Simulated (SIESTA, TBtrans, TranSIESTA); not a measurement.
# Green-function transport: 4 layers of LiF(001) between Ag(100) leads (relaxed at zero bias, lead layers held), part 2 of 4

A study of how the conductance of 4 layers of LiF(001) between Ag(100) leads (relaxed at zero bias, lead layers held) changes with the level of theory. The current runs along the third cell vector; the first and last atoms are layers of the leads.

SIESTA 5.4.2, TranSIESTA 5.4.2 and TBtrans 5.4.2; PBE, numerical atomic orbitals (DZP), PseudoDojo norm-conserving files converted to PSML; other levels are named step by step (the session's first sound run).

So far. Step 2 (Relaxation with the leads held): The path lists 6 of the run's 7 geometries; the energy of the last one is missing from the table. From the first geometry to the last the energy changes by -0.0194 eV. Step 3 (One principal layer of the lead): SIESTA lists orbital radii in bohr. The longest on the lead's atoms, 6.90 bohr, is 3.65 Å, so two such orbitals overlap up to 7.30 Å; the nearest atoms of layers two apart are 10.58 Å apart.

**4. Self-consistent junction, 0 V**

This step: PBE, numerical atomic orbitals (DZP), PseudoDojo norm-conserving files converted to PSML; open system by non-equilibrium Green functions (TranSIESTA 5.4.2).

System of this step: 4 layers of LiF(001) between Ag(100) leads as built, then relaxed. The cell holds 20 atoms: 12 Ag, 4 F and 4 Li. Its edges and angles: a = 2.934 Å, b = 2.934 Å, c = 34.375 Å, α = 90.0°, β = 90.0°, γ = 90.0°. Regions: left electrode layer, 4 atoms (4 Ag); scattering region, 12 atoms (4 Ag, 4 F and 4 Li); right electrode layer, 4 atoms (4 Ag). The structure's axis is c.

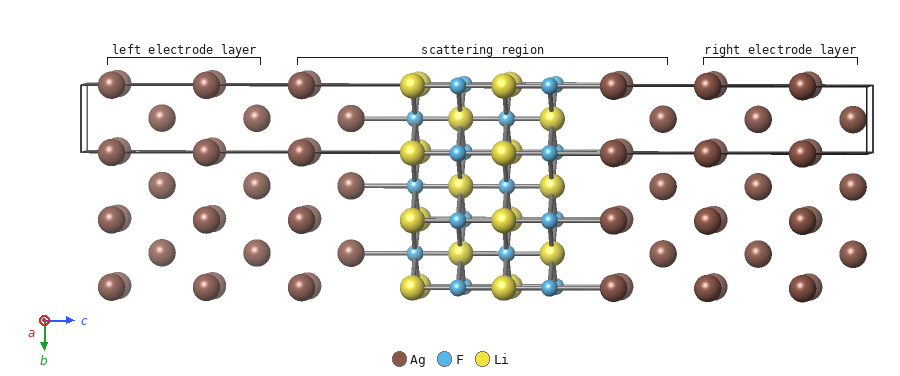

The cell of this step (silver brown, fluorine blue, lithium yellow). 1×3×1 cells are drawn. Some periodic images of atoms are drawn too.

The scattering region is made self-consistent with the leads attached; the density comes from a contour in the complex plane, and the charge is free to flow in or out.

Input file DEV.fdf:

```
SystemLabel DEV
NumberOfAtoms 20
NumberOfSpecies 3
%block ChemicalSpeciesLabel
  1 47 Ag
  2 9 F
  3 3 Li
%endblock ChemicalSpeciesLabel
LatticeConstant 1.0 Ang
%block LatticeVectors
  2.934493 0.000000 0.000000
  0.000000 2.934493 0.000000
  0.000000 0.000000 34.375000
%endblock LatticeVectors
AtomicCoordinatesFormat Ang
%block AtomicCoordinatesAndAtomicSpecies
  0.000000 0.000000 1.037500 1
  1.467247 1.467247 3.112500 1
  0.000000 0.000000 5.187500 1
  1.467247 1.467247 7.262500 1
  0.000000 0.000000 9.346991 1
  1.467246 1.467246 11.381166 1
  1.467246 1.467246 14.179296 2
  0.000000 0.000000 14.198478 3
  -0.000000 -0.000000 16.187589 2
  1.467247 1.467247 16.177775 3
  1.467246 1.467246 18.187433 2
  0.000000 0.000000 18.197260 3
  0.000000 0.000000 20.195615 2
  1.467247 1.467247 20.176568 3
  -0.000000 0.000000 22.993995 1
  1.467246 1.467246 25.028060 1
  0.000000 0.000000 27.112500 1
  1.467247 1.467247 29.187500 1
  0.000000 0.000000 31.262500 1
  1.467247 1.467247 33.337500 1
%endblock AtomicCoordinatesAndAtomicSpecies
XC.Functional GGA
XC.Authors PBE
PAO.BasisSize DZP
PAO.EnergyShift 0.01 Ry
PAO.SplitNorm 0.15
Mesh.Cutoff 300 Ry
ElectronicTemperature 300 K
Spin non-polarized
MaxSCFIterations 200
SCF.MustConverge true
SCF.DM.Tolerance 0.002
SCF.H.Tolerance 0.03 eV
TS.SCF.DM.Tolerance 0.0001
TS.SCF.H.Tolerance 2.205e-04 Ry
SCF.Mixer.Method Pulay
SCF.Mixer.Weight 0.05
SCF.Mixer.History 10
WriteMullikenPop 1
PAO.Polarization.NonPerturbative true
%block kgrid.MonkhorstPack
  10 0 0 0.0
  0 10 0 0.0
  0 0 2 0.0
%endblock kgrid.MonkhorstPack
%block TS.Elecs
  Left
  Right
%endblock TS.Elecs
%block TS.Elec.Left
  HS ELEC.TSHS
  DM-init bulk
  chemical-potential Left
  semi-inf-direction -A3
  electrode-position 1
  bulk true
  Eta 0.0001 eV
  Out-of-core true
  tbt.Out-of-core false
%endblock TS.Elec.Left
%block TS.Elec.Right
  HS ELEC.TSHS
  DM-init bulk
  chemical-potential Right
  semi-inf-direction +A3
  electrode-position end -1
  bulk true
  Eta 0.0001 eV
  Out-of-core true
  tbt.Out-of-core false
%endblock TS.Elec.Right
%block TS.ChemPots
  Left
  Right
%endblock TS.ChemPots
%block TS.ChemPot.Left
  mu V/2
  contour.eq
    begin
      C-Left
      T-Left
    end
%endblock TS.ChemPot.Left
%block TS.Contour.C-Left
  part circle
  from -110.0 eV + V/2 to -10 kT + V/2
  points 40
  method g-legendre
%endblock TS.Contour.C-Left
%block TS.Contour.T-Left
  part tail
  from prev to inf
  points 10
  method g-fermi
%endblock TS.Contour.T-Left
%block TS.ChemPot.Right
  mu -V/2
  contour.eq
    begin
      C-Right
      T-Right
    end
%endblock TS.ChemPot.Right
%block TS.Contour.C-Right
  part circle
  from -110.0 eV - V/2 to -10 kT - V/2
  points 40
  method g-legendre
%endblock TS.Contour.C-Right
%block TS.Contour.T-Right
  part tail
  from prev to inf
  points 10
  method g-fermi
%endblock TS.Contour.T-Right
TS.Elecs.Neglect.Principal true
TS.Contours.Eq.Pole 2.5 eV
%block TS.Contours.nEq
  neq
%endblock TS.Contours.nEq
%block TS.Contour.nEq.neq
  part line
  from -|V|/2 - 5 kT to |V|/2 + 5 kT
  delta 0.02 eV
  method mid-rule
%endblock TS.Contour.nEq.neq
Diag.ParallelOverK true
SaveElectrostaticPotential true
DM.UseSaveDM true
SolutionMethod transiesta
TS.Voltage 0 eV
TS.SCF.dQ.Converge false
TS.Contours.nEq.Eta 0.005 eV
```

Command:

```sh
$ OMP_NUM_THREADS=1 mpirun -n 4 siesta DEV.fdf > dzp.scf0.out
```

The log of the run:

```text
[set-up: chosen lines alone; mixer, timer, moment and ruler lines and repeats of a warning are left out throughout]
                           *  WELCOME TO SIESTA  *
reinit: Reading from file DEV.fdf
reinit: System Label: DEV
Semicore shell(s) with  8 electrons included in the valence for Ag
Semicore shell(s) with  2 electrons included in the valence for Li
# WARNING: This information might be incomplete!
siesta: System type = bulk
initatomlists: Number of atoms, orbitals, and projectors:     20   304   300
redata: Spin configuration                          = none
redata: Mesh Cutoff                                 =   300.0000 Ry
redata: Max. number of SCF Iter                     =      200
Total number of electrons:   268.000000
siesta: k-grid: Number of k-points = 116
Electrode: Left has very few k-points in the semi-infinite direction, at least 20 is recommended.
ts: Voltage                                         =    0.0000 Volts
ts: Electronic temperature                          =  300.000000 K
ts: Solution method                                 =    BTD
ts:           >> Electrodes <<
ts: >> Left
ts:   Semi-infinite direction for electrode         = negative wrt. E3
ts:   Chemical shift                                =    0.000000 eV
ts:   Electronic temperature                        =  300.000000 K
ts:   Bulk H, S in electrode region                 =    T
ts: >> Right
ts:   Semi-infinite direction for electrode         = positive wrt. E3
ts:   Chemical shift                                =    0.000000 eV
ts:   Electronic temperature                        =  300.000000 K
ts:   Bulk H, S in electrode region                 =    T
ts:            >> Residual contour <<
ts:    Number of poles                              =   16
ts:          >> Equilibrium contour <<
 Left principal cell is perfect!
 Right principal cell is perfect!
Attempting to read DM, EDM from TSDE file... Failed...
Attempting to read DM from file... Failed...
transiesta: Initialization run using siesta
InitMesh: MESH = 32 x 32 x 360 = 368640
InitMesh: Mesh cutoff (required, used) =   300.000   303.125 Ry
[...]
iscf     Eharris(eV)        E_KS(eV)     FreeEng(eV)     dDmax    Ef(eV) dHmax(eV)
   scf:    1   -52557.522008   -53581.119199   -53581.130263  1.470118 -1.159631336.595646
   scf:    2   -39155.037835   -49693.011647   -49693.024190  2.822632  6.167225953.307921
   scf:    3   -53652.459134   -54033.142804   -54033.157986  3.032184 -1.314559 60.875879
   scf:    4   -54070.645754   -54058.356472   -54058.369417  0.158824 -1.086824 10.916152
   scf:    5   -54070.742504   -54065.007027   -54065.019529  0.104714 -1.217693 14.178417
   scf:    6   -54078.045169   -54076.923654   -54076.935746  0.442950 -2.063907 41.037911
   scf:    7   -54079.507016   -54078.632084   -54078.645038  0.075866 -2.251752 37.361275
   scf:    8   -54085.713766   -54083.445226   -54083.460712  0.102072 -2.744347 14.004214
   scf:    9   -54084.463940   -54084.036975   -54084.053647  0.011588 -2.746135  7.907850
   scf:   10   -54084.418685   -54084.302384   -54084.320040  0.009823 -2.704318  3.544951
   scf:   11   -54083.956012   -54084.162909   -54084.180114  0.006829 -2.720101  7.079155
   scf:   12   -54083.811284   -54084.242393   -54084.259142  0.015080 -2.799277  4.893941
   scf:   13   -54084.202097   -54084.313406   -54084.330479  0.015970 -2.790697  1.739534
   scf:   14   -54084.339252   -54084.339673   -54084.356801  0.011397 -2.767807  0.721137
   scf:   15   -54084.337185   -54084.340910   -54084.358117  0.004617 -2.805451  0.308817
   scf:   16   -54084.339013   -54084.340696   -54084.357885  0.004506 -2.793996  0.714066
   scf:   17   -54084.343348   -54084.342252   -54084.359431  0.000947 -2.795351  0.392422
   scf:   18   -54084.342503   -54084.342385   -54084.359568  0.002255 -2.797628  0.371779
   scf:   19   -54084.342977   -54084.342962   -54084.360124  0.002157 -2.801791  0.014180
   scf:   20   -54084.342953   -54084.342965   -54084.360124  0.000590 -2.802664  0.057476
   scf:   21   -54084.343003   -54084.342988   -54084.360136  0.000949 -2.804322  0.009894
SCF Convergence by DM+H criterion
max |DM_out - DM_in|         :     0.0009488408
max |H_out - H_in|      (eV) :     0.0098935501
SCF cycle converged after 21 iterations
[...]
*  WELCOME TO TRANSIESTA  *
[...]
transiesta: Initializing bulk DM in electrodes.
[...]
transiesta: Charge distribution, target =    268.00000
Total charge                  [Q]  :    267.96808
Device                        [D]  :    115.67698
Left                          [E1] :    75.65120
Left                 / device [C1] :     0.31994
Right                         [E2] :    75.65120
Right                / device [C2] :     0.31995
Other                         [O]  :      0.34880
Excess charge                [dQ]  : -3.19187E-02
ts-q:         D        E1        C1        E2        C2         dQ
ts-q:   115.957    75.651    -0.523    75.651    -0.496 -0.141E+01
[...]
iscf     Eharris(eV)        E_KS(eV)     FreeEng(eV)     dDmax    Ef(eV) dHmax(eV)
ts-scf:    1   -65104.367973   -65154.261356   -65154.261356  0.372115 -2.804322 22.520529
[... further lines left out ...]
ts-q:   115.704    75.651     0.263    75.651     0.285 -0.959E-01
ts-scf:   11   -65180.113315   -65184.402394   -65184.402394  0.044342 -2.804322  2.496935
ts-q:   115.727    75.651     0.238    75.651     0.233 -0.152E+00
ts-scf:   12   -65182.118165   -65183.284300   -65183.284300  0.021530 -2.804322  2.465853
ts-q:   115.730    75.651     0.271    75.651     0.275 -0.719E-01
ts-scf:   13   -65185.875925   -65184.615439   -65184.615439  0.017311 -2.804322  1.188673
ts-q:   115.714    75.651     0.301    75.651     0.285 -0.497E-01
ts-scf:   14   -65185.747917   -65185.193987   -65185.193987  0.011427 -2.804322  1.457941
ts-q:   115.724    75.651     0.295    75.651     0.284 -0.465E-01
ts-scf:   15   -65185.099236   -65185.148082   -65185.148082  0.002279 -2.804322  1.114191
ts-q:   115.727    75.651     0.300    75.651     0.294 -0.279E-01
ts-scf:   16   -65185.656039   -65185.408934   -65185.408934  0.004027 -2.804322  0.618820
ts-q:   115.726    75.651     0.299    75.651     0.294 -0.292E-01
ts-scf:   17   -65185.355040   -65185.381597   -65185.381597  0.000232 -2.804322  0.600190
ts-q:   115.730    75.651     0.311    75.651     0.311  0.332E-02
ts-scf:   18   -65186.310771   -65185.861832   -65185.861832  0.006803 -2.804322  0.130487
ts-q:   115.733    75.651     0.310    75.651     0.311  0.416E-02
ts-scf:   19   -65185.859482   -65185.861044   -65185.861044  0.000653 -2.804322  0.201306
ts-q:   115.730    75.651     0.308    75.651     0.309 -0.182E-02
ts-scf:   20   -65185.741593   -65185.799125   -65185.799125  0.000695 -2.804322  0.067183
ts-q:   115.729    75.651     0.307    75.651     0.308 -0.502E-02
ts-scf:   21   -65185.719691   -65185.758259   -65185.758259  0.000537 -2.804322  0.006607
ts-q:   115.729    75.651     0.307    75.651     0.307 -0.510E-02
ts-scf:   22   -65185.753530   -65185.755867   -65185.755867  0.000033 -2.804322  0.002571
SCF Convergence by DM+H criterion
max |DM_out - DM_in|         :     0.0000328013
max |H_out - H_in|      (eV) :     0.0025710677
     Q(TS) - Q(dev)          :    -0.0050997012
SCF cycle converged after 22 iterations
[...]
siesta: E_KS(eV) =           -54084.1836
[...]
Max    0.668575    constrained
[...]
Max    0.668575    constrained
[...]
transiesta: Charge distribution, target =    268.00000
Total charge                  [Q]  :    267.99490
Device                        [D]  :    115.72898
Left                          [E1] :    75.65120
Left                 / device [C1] :     0.30729
Right                         [E2] :    75.65120
Right                / device [C2] :     0.30742
Other                         [O]  :      0.34880
Excess charge                [dQ]  : -5.09970E-03
[...]
siesta: Final energy (eV):
siesta:  Band Struct. =   -8172.720075
siesta:       Kinetic =   19641.040368
siesta:       Hartree =   45362.185069
siesta:         Edftu =       0.000000
siesta:       Eso     =       0.000000
siesta:    Ext. field =       0.000000
siesta:         Exch. =   -7894.994914
siesta:         Corr. =    -456.361592
siesta:     Bulk bias =       0.000000
siesta:   Exch.-corr. =   -8351.356506
siesta:  Ion-electron = -111292.894504
siesta:       Ion-ion =     556.841954
siesta:       Ekinion =       0.000000
siesta: D3 dispersion =       0.000000
siesta:         Total =  -54084.183619
ts:         E-dN  =       0.000000
ts:     Band Stru =   -3245.731337
ts:       Kinetic =    8116.005981
ts:      Ion-elec = -110869.432364
ts:         Total =  -65185.755867
siesta:         Fermi =      -2.804322
siesta: Atomic forces (eV/Ang):
siesta:      1    0.000001    0.000001    0.000905
siesta:      2   -0.000001   -0.000001    0.003141
siesta:      3    0.000001    0.000001    0.110186
siesta:      4   -0.000002   -0.000002   -0.644796
siesta:      5    0.000000   -0.000000    0.668575
siesta:      6    0.000001    0.000001   -0.006986
siesta:      7    0.000001    0.000003   -0.013597
siesta:      8    0.000000   -0.000002    0.008265
siesta:      9   -0.000001    0.000001   -0.015170
siesta:     10   -0.000001   -0.000002    0.023747
siesta:     11    0.000002    0.000003    0.015097
siesta:     12    0.000000   -0.000001   -0.023850
siesta:     13   -0.000000    0.000001    0.014362
siesta:     14   -0.000000   -0.000002   -0.008595
siesta:     15   -0.000001   -0.000000    0.006451
siesta:     16   -0.000009   -0.000009   -0.665332
siesta:     17    0.000011    0.000011    0.640805
siesta:     18   -0.000002   -0.000002   -0.109338
siesta:     19    0.000001    0.000001   -0.003075
siesta:     20   -0.000001   -0.000001   -0.000857
siesta: ----------------------------------------
siesta:    Tot    0.000000    0.000000   -0.000061
[...]
WARNING: BASIS_ENTHALPY and BASIS_HARRIS_ENTHALPY files are deprecated. They will be removed in future releases.
[...]
Mulliken Atomic Populations:
Atom #   charge [q] valence [e]  Species
     1    -0.000000   19.000000  Ag
     2    -0.000003   19.000003  Ag
     3    -0.002357   19.002357  Ag
     4     0.023113   18.976887  Ag
     5    -0.095742   19.095742  Ag
     6     0.148126   18.851874  Ag
     7    -0.345302    7.345302  F
     8     0.265094    2.734906  Li
     9    -0.385107    7.385107  F
    10     0.394733    2.605267  Li
    11    -0.385110    7.385110  F
    12     0.394723    2.605277  Li
    13    -0.345318    7.345318  F
    14     0.265104    2.734896  Li
    15     0.148147   18.851853  Ag
    16    -0.095688   19.095688  Ag
    17     0.023029   18.976971  Ag
    18    -0.002340   19.002340  Ag
    19    -0.000003   19.000003  Ag
    20     0.000000   19.000000  Ag
--------------------
 Total     0.005100
[...]
Job completed
Job completed
```

Elapsed: 4.2 min, on 4 MPI ranks of Arm Neoverse V1, shared host; peak memory 1 GiB.

This step gave:

* orbitals: 304
* excess charge of the open region: -0.0051 e

The potential energy less E_F, planar mean oscillates, so the rows of the table below give means over windows of 2.1 Å about each position, cut where the curve ends. Its first 14 maxima inside the range that stand out by 2 % of the span (Å: eV): 2.1: -0.512, 4.1: -0.559, 6.2: -0.558, 8.2: -0.748, 10.4: -0.871, 13.0: 2.54, 15.3: 1.50, 17.2: 1.70, 19.2: 1.58, 21.5: 2.53, 24.0: -0.874, 26.1: -0.571, 28.2: -0.560, 30.3: -0.560. Its first 14 minima: 1.1: -23.9, 3.1: -23.6, 5.2: -23.8, 7.3: -24.0, 9.4: -24.0, 11.4: -23.9, 14.2: -11.3, 16.2: -11.3, 18.1: -11.3, 20.1: -11.3, 23.0: -23.9, 25.0: -24.0, 27.0: -23.3, 29.2: -23.8.

Electrostatic, planar mean. Potential energy less E_F, planar mean against z; means over each step:

| z (Å) | potential energy less E_F, planar mean (eV) |
| --- | --- |
| 1.05 | -10.1 |
| 3.15 | -10.1 |
| 5.25 | -10.1 |
| 7.35 | -10.2 |
| 9.45 | -10.3 |
| 11.55 | -9.76 |
| 13.65 | -2.43 |
| 15.75 | -3.07 |
| 17.85 | -2.99 |
| 19.95 | -2.95 |
| 22.05 | -5.05 |
| 24.15 | -11.0 |
| 26.25 | -10.3 |
| 28.35 | -10.3 |
| 30.45 | -10.4 |
| 32.55 | -10.3 |

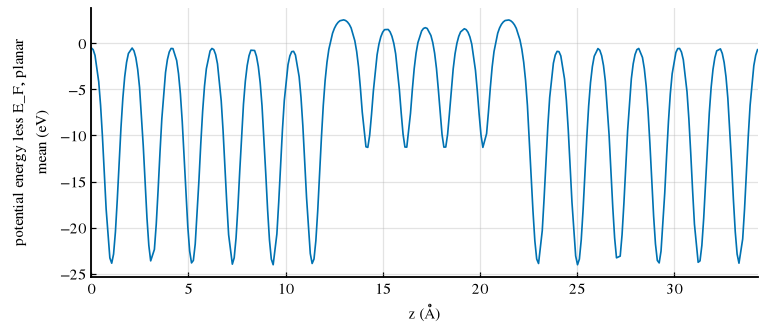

Potential energy less E_F, planar mean, plotted against z.

The open region is not held to a fixed charge; it ends 0.0051 electron under neutrality, which is small.

(Continued in part 3 of 4.)

[Logs are printed without paths, hosts, clocks, repeated set-up lines and the standing remarks that a program may print on its own settings, such as how far it seeks lower states.]

[Hosts, paths, dates, database ids (printed as entryN), source tags and the programs' standing remarks are cut or masked in the printed files.]

[The hand estimate by Mott's formula is printed only where it lies within 25 % of the full integral.]
